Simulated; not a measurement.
**Single-point calculation, with input and output: MgCuC4N4**

The run: single-point calculation of MgCuC4N4 (P-43m, 10 atoms in the cell). Method and program: DFT, LDA, plane waves, PAW, spin-polarised.

The structure was made by a generator, so it may or may not be a known phase. Figures and captions count atoms from 1; the log counts them from 0 in places.

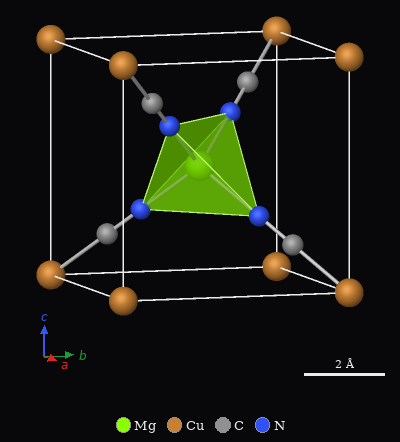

*The input geometry (polyhedral view of the cell of the calculation, seen slightly off an axis; polyhedra are completed across the faces of the cell). An atom can appear more than once, as a periodic image.*

Input:
```yaml
crystal:
  lattice:
    - [5.9637376218, 0.0, 0.0]
    - [0.0, 5.9637376218, 0.0]
    - [0.0, 0.0, 5.9637376218]
  atoms:
    - { symbol: Mg, position: [0.5, 0.5, 0.5] }
    - { symbol: Cu, position: [0.0, 0.0, 0.0], spin: 0.52 }
    - { symbol: C, position: [0.1887437692, 0.1887437692, 0.1887437692] }
    - { symbol: C, position: [0.1887437692, 0.8112562308, 0.8112562308] }
    - { symbol: C, position: [0.8112562308, 0.1887437692, 0.8112562308] }
    - { symbol: C, position: [0.8112562308, 0.8112562308, 0.1887437692] }
    - { symbol: "N", position: [0.3017243805, 0.3017243805, 0.3017243805] }
    - { symbol: "N", position: [0.3017243805, 0.6982756195, 0.6982756195] }
    - { symbol: "N", position: [0.6982756195, 0.3017243805, 0.6982756195] }
    - { symbol: "N", position: [0.6982756195, 0.6982756195, 0.3017243805] }
kpoints:
  mp_grid: { grid: [8, 8, 8] }
hamiltonian:
  xc: lda
scf:
  occupations: { method: gaussian, width: 0.1 }
output:
  forces: true
  eigenvalues: true
  stress: true
magnetization:
  spin_polarized: true
```

Run on 1 thread of Intel Xeon (Granite Rapids), 16 GiB of memory available, shared host.

Run as:
```bash
dft run input.yaml --threads 1 --pin off --max-ram 2560MiB --backend cpu --events-out ev --progress --plain --runs-dir out
```

What the program printed:
```
Engine: dft, x86_64-unknown-linux-gnu
Pseudopotentials: kind: paw
Pseudopotential: Mg, paw, valence charge 10, recommended cutoff 420 eV (normal), Mg.paw
Pseudopotential: Cu, paw, valence charge 19, recommended cutoff 420 eV (normal), Cu.paw
Pseudopotential: C, paw, valence charge 4, recommended cutoff 420 eV (normal), C.paw
Pseudopotential: N, paw, valence charge 5, recommended cutoff 420 eV (normal), N.paw
Functional definition: SPW92
  exchange = slater_x
  correlation = pw_c
Crystal: 10 atoms, lattice volume = 212.107 Å³
Basis set: ecut = 420 eV, 4139 PW (Γ)
Bands: 43, of which v1, the nominal top of the filled ones, is band 33 counted from 1 (32 counted from 0)
Symmetry: 24 space group operations
Space group: P-43m (ITA 215), of the structure as read, at distance tolerance 6.0e-5 Å
Magnetic group: BNS 215.70 (UNI 1572), of the structure as read, at distance tolerance 6.0e-5 Å
k-points: 35 of 512 (time reversal used)
Non-local potential: Mg, projectors of the file, l = 0: 3, l = 1: 2, l = 2: 1
Non-local potential: Cu, projectors of the file, l = 0: 3, l = 1: 2, l = 2: 3, l = 3: 1
Non-local potential: C, projectors of the file, l = 0: 2, l = 1: 2, l = 2: 1
Non-local potential: N, projectors of the file, l = 0: 2, l = 1: 2, l = 2: 1
PAW form: soft (Blöchl's): semilocal exchange-correlation on the pseudo side does not see the compensation charge
PAW frozen core: Mg, regenerated for the run's functional, and the local potential with it (the file was generated under x = pbe(κ = 0.804, μ = 0.2195149727645171), c = pbe(β = 0.06672455060314922))
PAW frozen core: Cu, regenerated for the run's functional, and the local potential with it (the file was generated under x = pbe(κ = 0.804, μ = 0.2195149727645171), c = pbe(β = 0.06672455060314922))
PAW frozen core: C, regenerated for the run's functional, and the local potential with it (the file was generated under x = pbe(κ = 0.804, μ = 0.2195149727645171), c = pbe(β = 0.06672455060314922))
PAW frozen core: N, regenerated for the run's functional, and the local potential with it (the file was generated under x = pbe(κ = 0.804, μ = 0.2195149727645171), c = pbe(β = 0.06672455060314922))
PAW one-centre angular grid: Mg, 110 points (default); XC on 64 Gauss nodes
PAW one-centre angular grid: Cu, 590 points (default); XC on 64 Gauss nodes
PAW one-centre angular grid: C, 110 points (default); XC on 64 Gauss nodes
PAW one-centre angular grid: N, 110 points (default); XC on 64 Gauss nodes
Initial density: superposition of atomic densities (chi_scale 0.1, normalization cell, long waves kept (reshape's long-wave potential 0.11 eV rms))
Starting moments: Σ|m| = 0.52 μB on 1 of 10 sites
Initial wavefunctions: pseudopotential atomic-orbital guess
Functional: x = slater, c = lda
SCF iter   1: F=—  HF=-10924.701641 eV  |F-HF|=—  |Δ(HF+E_count)|=         —  Δρ=4.35e-2 (↑4.35e-2 ↓4.23e-2)  dr2=1.15e1  dr2_m=4.95e-2  M=1.000 μB ∫|m|=1.000 μB  β_m=1.00  ethr=3.10e-3  ⟨swp⟩=6.4  Hψ=13236  notcnv=0
preconditioner: auto → none  [metal: Δε(μ)=0.000 eV  Ē_g=11.779 eV  σ=0.100 eV  W_gap=0.00  n_scr=32 (ndim 8)  ℏωp=17.8 eV  f_vac=0.241  D(μ)=14.59/eV (n_scr^D=170)  sad-step TF]
SCF iter   2: F=—  HF=-10922.703373 eV  |F-HF|=—  |Δ(HF+E_count)|=    2.00e0  Δρ=2.95e-2 (↑2.95e-2 ↓2.81e-2)  dr2=5.81e0  dr2_m=1.90e-2  M=1.000 μB ∫|m|=1.000 μB  β_m=0.30  ethr=3.10e-3  ⟨swp⟩=2.8  Hψ=5872  notcnv=0  defer=120
spin-set hold released at iteration 2 (site moments show no strong build): the magnetisation degrees of freedom join the quasi-Newton model from the next iteration; the mixer history was kept
SCF iter   3: F=—  HF=-10921.187303 eV  |F-HF|=—  |Δ(HF+E_count)|=    1.52e0  Δρ=3.24e-2 (↑2.47e-2 ↓3.24e-2)  dr2=5.37e0  dr2_m=3.26e-2  M=1.000 μB ∫|m|=1.001 μB  β_m=0.30  ethr=3.10e-3  ⟨swp⟩=3.0  Hψ=7391  notcnv=0  defer=120
SCF iter   4: F=—  HF=-10920.528419 eV  |F-HF|=—  |Δ(HF+E_count)|=   6.59e-1  Δρ=9.09e-3 (↑6.82e-3 ↓9.09e-3)  dr2=2.28e-1  dr2_m=7.27e-2  M=1.000 μB ∫|m|=1.001 μB  β_m=0.44  ethr=3.10e-3  ⟨swp⟩=3.0  Hψ=5691  notcnv=0  defer=111
SCF iter   5: F=—  HF=-10920.517876 eV  |F-HF|=—  |Δ(HF+E_count)|=   1.05e-2  Δρ=3.36e-3 (↑3.36e-3 ↓3.25e-3)  dr2=8.38e-2  dr2_m=1.21e-4  M=1.000 μB ∫|m|=1.000 μB  β_m=0.35  ethr=3.51e-4  ⟨swp⟩=2.0  Hψ=5436  notcnv=0  defer=105
SCF iter   6: F=—  HF=-10920.505689 eV  |F-HF|=—  |Δ(HF+E_count)|=   1.22e-2  Δρ=1.05e-3 (↑1.01e-3 ↓1.05e-3)  dr2=8.76e-3  dr2_m=2.34e-5  M=1.000 μB ∫|m|=1.000 μB  β_m=0.43  ethr=1.29e-4  ⟨swp⟩=2.1  Hψ=4665  notcnv=0  defer=105
SCF iter   7: F=—  HF=-10920.505593 eV  |F-HF|=—  |Δ(HF+E_count)|=   9.57e-5  Δρ=2.57e-4 (↑2.14e-4 ↓2.57e-4)  dr2=3.04e-4  dr2_m=2.73e-5  M=1.000 μB ∫|m|=1.000 μB  β_m=0.55  ethr=1.35e-5  ⟨swp⟩=2.0  Hψ=4184  notcnv=0  defer=105
SCF iter   8: F=—  HF=-10920.505735 eV  |F-HF|=—  |Δ(HF+E_count)|=   1.42e-4  Δρ=1.40e-4 (↑1.07e-4 ↓1.40e-4)  dr2=6.78e-5  dr2_m=7.43e-6  M=1.000 μB ∫|m|=1.000 μB  β_m=0.71  ethr=4.67e-7  ⟨swp⟩=2.0  Hψ=4489  notcnv=0  defer=105
SCF iter   9: F=—  HF=-10920.505741 eV  |F-HF|=—  |Δ(HF+E_count)|=   6.17e-6  Δρ=1.27e-5 (↑1.14e-5 ↓1.27e-5)  dr2=5.46e-7  dr2_m=1.73e-7  M=1.000 μB ∫|m|=1.000 μB  β_m=0.71  ethr=1.04e-7  ⟨swp⟩=2.0  Hψ=3256  notcnv=0  defer=105
SCF iter  10: F=—  HF=-10920.505741 eV  |F-HF|=—  |Δ(HF+E_count)|=   9.86e-8  Δρ=5.72e-6 (↑5.72e-6 ↓4.45e-6)  dr2=1.20e-7  dr2_m=1.01e-8  M=1.000 μB ∫|m|=1.000 μB  β_m=0.74  ethr=1.54e-10  ⟨swp⟩=13.0  Hψ=14767  notcnv=0
SCF iter  11: F=—  HF=-10920.505741 eV  |F-HF|=—  |Δ(HF+E_count)|=   1.00e-8  Δρ=1.29e-6 (↑1.01e-6 ↓1.29e-6)  dr2=8.56e-10  dr2_m=2.36e-9  M=1.000 μB ∫|m|=1.000 μB  β_m=0.81  ethr=1.54e-10  ⟨swp⟩=4.0  Hψ=9002  notcnv=0
SCF iter  12: F=-10920.505741 eV  HF=-10920.505741 eV  |F-HF|=2.75e-10  |Δ(HF+E_count)|=  4.82e-10  Δρ=2.92e-7 (↑2.92e-7 ↓2.81e-7)  dr2=2.98e-10  dr2_m=1.09e-10  M=1.000 μB ∫|m|=1.000 μB  ethr=1.32e-12  ⟨swp⟩=3.0  Hψ=6659  notcnv=0
SCF 1 converged in 12 iterations: F = -10920.505741 eV  dr2 = 2.98e-10
  greatest PAW one-centre occupation: 1.000 electrons in one spin orbital (limit 2), on the Mg atom at site 0 (counted from 0), in its partial waves of l = 1
```

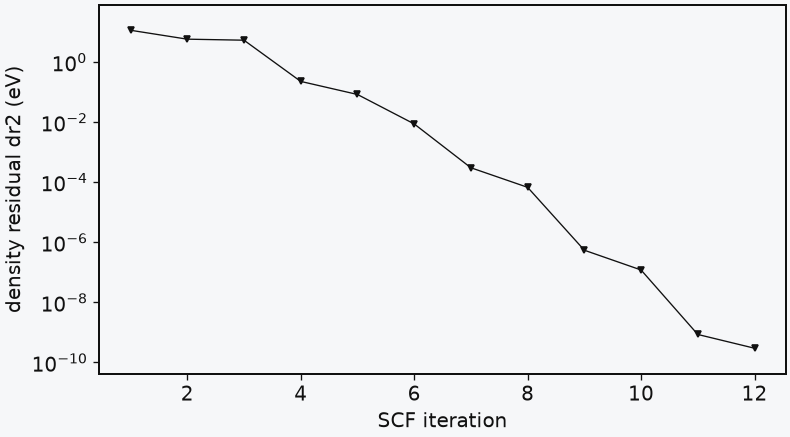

*Convergence of the self-consistent field: density residual dr2 against the SCF iteration.*

The residual falls at every step.

```
SCF converged after 12 iterations
Magnetization: 1.0000 μB (33.0000 up, 32.0000 down)
Absolute magnetization: 1.0002 μB (∫|ρ↑−ρ↓|, with the PAW one-centre terms)
Spin contamination: 0.0013 ħ² per cell (⟨S²⟩ above its minimum at these occupations)
Per-site moments (μB) at R_I (Å): [(0.0008563706978485924, 0.8448360237668151), (0.47374112780878963, 0.8042215976114475), (0.020874994535942586, 0.48140104494005187), (0.020874994535942562, 0.4814010449400518), (0.020874994535942607, 0.4814010449400518), (0.020874994535942583, 0.4814010449400518), (0.015041742775670924, 0.48140104494005187), (0.015041742775670955, 0.4814010449400518), (0.015041742775670924, 0.4814010449400518), (0.015041742775670951, 0.4814010449400518)]
Free energy (F): -10920.505741 eV
Harris-Foulkes:  -10920.505741 eV  (|F-HF|=2.75e-10)
Internal energy: -10920.439424 eV  (E = F + TS)
E sigma→0 (E₀):  -10920.472583 eV
Entropy (-TS):   -0.066317 eV (-6.632 meV/atom)
Fermi energy:    -1.446189 eV
--- Per-component energies (eV) ---
  E_band       = -1357.364175
  E_kinetic    = 1220.884140
  E_local      = -11543.259609  (includes V_loc(G=0)·N_el)
  E_nonlocal   = 789.442226
  E_hartree    = 4705.550340
  E_xc         = -527.845794
  E_vxc        = -669.569033  (∫ρ·V_xc dr)
  E_paw        = -2690.654544  (= ΣΔE_a)
  E_vpaw       = -565.963875  (= ΣTr[D̂ρ^β])
  E_aug_tail   = 0.000678  (compensation charges beyond the density's cutoff)
  E_ewald      = -2875.728506
  E_core_change = 1.171646  (= ΣΔE_core)
  E_smearing   = -0.066317  (= −TS)
  E_closure    = 0.000000  (closes the sum)
  Σ components = -10920.505741   (vs F -10920.505741, Δ=0.00e0)
--- Forces (eV/Å), atoms counted from 1 ---
  atom   1  Mg    -0.00000000    -0.00000000    -0.00000000
  atom   2  Cu     0.00000000    -0.00000000    -0.00000000
  atom   3  C      0.12989559     0.12989559     0.12989559
  atom   4  C      0.12989559    -0.12989559    -0.12989559
  atom   5  C     -0.12989559     0.12989559    -0.12989559
  atom   6  C     -0.12989559    -0.12989559     0.12989559
  atom   7  N     -0.29689314    -0.29689314    -0.29689314
  atom   8  N     -0.29689314     0.29689314     0.29689314
  atom   9  N      0.29689314    -0.29689314     0.29689314
  atom  10  N      0.29689314     0.29689314    -0.29689314
  max |Σ_I F_I| component: 1.67e-16 eV/Å
--- Stress (GPa, compression-positive) ---
       -3.312554      -0.000000       0.000000
       -0.000000      -3.312554       0.000000
       -0.000000       0.000000      -3.312554
  P = ⅓ Tr σ = -3.3126 GPa (-33.126 kbar)
--- Band table (eV; the first three rows and the last of 70) ---
  k-point 0 ↑: bands = ["-113.1169", "-73.6544", "-70.8849", "-70.8849", "-70.8849", "-41.0865", "-41.0865", "-41.0865", "-17.3369", "-17.2268", "-17.2268", "-17.2268", "-7.8809", "-6.5901", "-6.5901", "-6.5901", "-5.9984", "-4.9301", "-4.9301", "-4.9301", "-4.5234", "-4.5234", "-3.6422", "-3.6422", "-3.6422", "-3.4420", "-3.4420", "-3.4420", "-3.1906", "-3.1906", "-1.9288", "-1.9288", "-1.9288", "3.4565", "3.4565", "3.4565", "4.1190", "4.1190", "4.8446", "5.5431", "5.5431", "5.5431", "8.3894"]
  k-point 1 ↑: bands = ["-113.1169", "-73.6544", "-70.8849", "-70.8849", "-70.8849", "-41.0865", "-41.0865", "-41.0865", "-17.3330", "-17.2307", "-17.2268", "-17.2268", "-7.8541", "-6.7120", "-6.5905", "-6.5905", "-5.8802", "-4.9439", "-4.9272", "-4.9272", "-4.5083", "-4.5077", "-3.6970", "-3.6520", "-3.6520", "-3.5033", "-3.4519", "-3.4519", "-3.1706", "-3.1463", "-1.9238", "-1.9048", "-1.9048", "3.4844", "3.4844", "3.4913", "4.1142", "4.1616", "4.9277", "5.4726", "5.4726", "5.4778", "7.9054"]
  k-point 2 ↑: bands = ["-113.1169", "-73.6544", "-70.8849", "-70.8849", "-70.8849", "-41.0865", "-41.0865", "-41.0865", "-17.3222", "-17.2416", "-17.2267", "-17.2267", "-7.7764", "-6.9413", "-6.5913", "-6.5913", "-5.6640", "-4.9860", "-4.9200", "-4.9200", "-4.4682", "-4.4608", "-3.8279", "-3.6773", "-3.6773", "-3.6181", "-3.4727", "-3.4727", "-3.1338", "-3.0769", "-1.9128", "-1.8485", "-1.8485", "3.5591", "3.5591", "3.5873", "4.0910", "4.2829", "5.1697", "5.2996", "5.2996", "5.3037", "7.2552"]
  k-point 34 ↓: bands = ["-112.5333", "-73.6536", "-70.3183", "-70.3183", "-70.3183", "-41.0855", "-41.0855", "-41.0855", "-17.2216", "-17.1769", "-17.1769", "-17.1769", "-7.8247", "-6.4496", "-6.4496", "-6.4496", "-5.7409", "-4.7193", "-4.7193", "-4.7193", "-4.0533", "-4.0533", "-4.0138", "-4.0138", "-4.0138", "-3.2546", "-3.2546", "-3.2546", "-2.7709", "-2.7709", "-1.5474", "-1.5474", "-1.5474", "4.0954", "4.0954", "4.0954", "4.2963", "4.2963", "5.5210", "5.5210", "5.5210", "6.8257", "6.8257"]
```

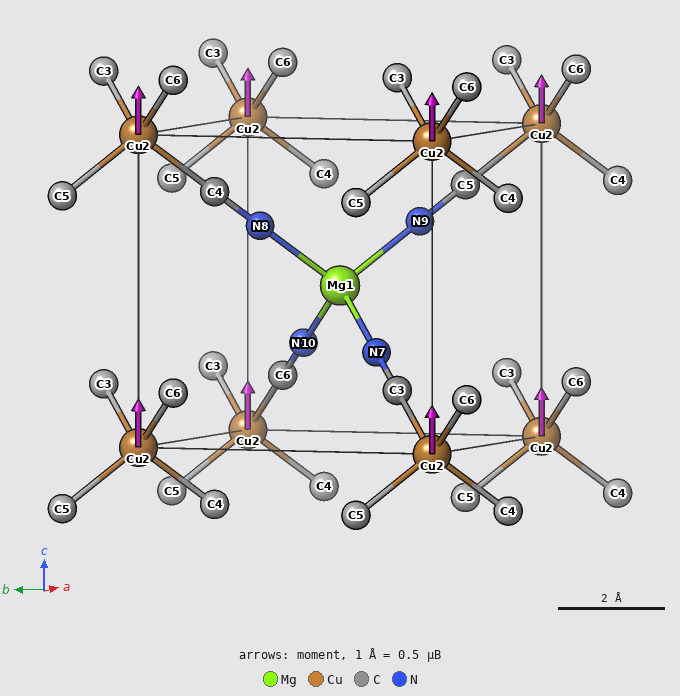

*Magnetic moments of the sites as pink arrows (ball-and-stick view of the cell of the calculation, seen at an oblique angle; neighbours outside the cell are drawn fainter; atoms are numbered from 1 in the order of the input); small moments hardly show. The run is collinear, so the axis drawn is arbitrary.*

Site moments: Cu2 (0.47 μB). They are counted near the atoms and needn't add up to the moment of the cell.

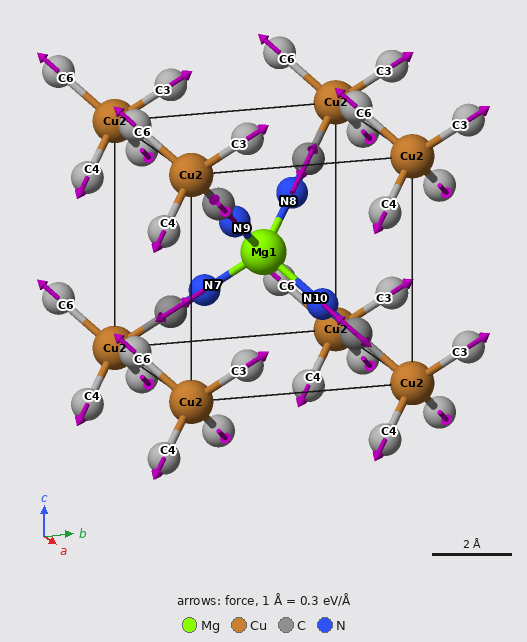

*Forces on the atoms as pink arrows (ball-and-stick view of the cell of the calculation, seen slightly off an axis; neighbours outside the cell are drawn fainter; atoms are numbered from 1 in the order of the input).*

The largest act on all 4 N atoms (0.51 eV/Å); all 4 C atoms (0.22 eV/Å). The geometry is not a stationary point of this energy.

Summary:

| quantity | value |
| --- | --- |
| outcome | converged |
| space group (tolerance 0.01 Å) | P-43m (215) |
| electrons treated | 65 |
| free energy | −10920.5057 eV |
| Fermi energy | −1.446 eV |
| gap on the k-point mesh | none (metallic) |
| net moment of the cell | 1.00 μB |
| integrated absolute moment | 1.00 μB |
| pressure | −3.31 GPa |
| largest force (length of the vector) | 0.514 eV/Å |
| wall time | 40 s |
| peak memory | 0.71 GiB |

Notes:

Settings chosen away from the usual ones: hamiltonian.xc set to lda (from pbe); kpoints.mp_grid.grid set to [8, 8, 8] (from [6, 6, 6]); basis.ecutwfc removed.
